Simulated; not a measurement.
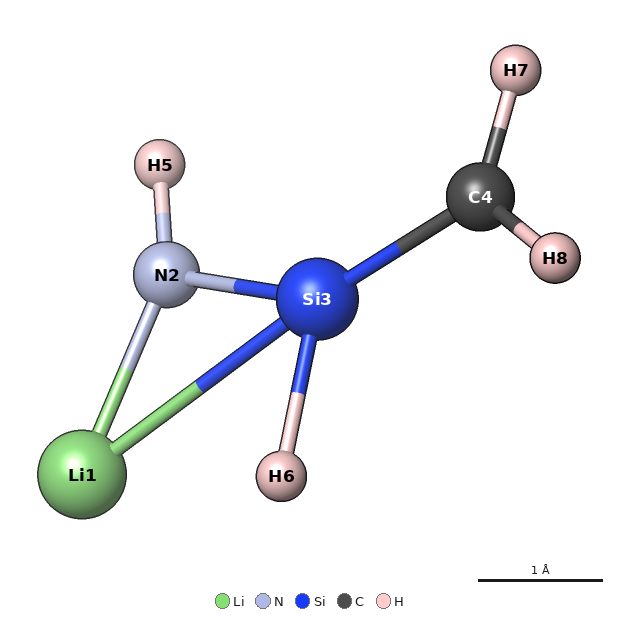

Orthographic view with a scale bar. The geometry was computed by an optimisation with PBE-D4/def2-SVP. No frequency run is at hand to confirm it as a minimum.

Write Cartesian coordinates in Å in the frame of the picture: x to the right, y up, z towards the viewer, origin at the mean of the atomic positions.

```xyz
8
CH4LiNSi
Li  -1.93  -1.60  -0.85
N   -1.24   0.02  -1.08
Si  -0.02  -0.18   0.07
C    1.30   0.65   0.80
H   -1.30   0.91  -1.58
H   -0.31  -1.62   0.55
H    1.59   1.68   0.52
H    1.91   0.15   1.57
```

Timing: the calculation behind this (8 atoms in its input) took 14 s of wall time on 2 threads of Arm Neoverse V1. The host was shared with other jobs. The program was a development build.
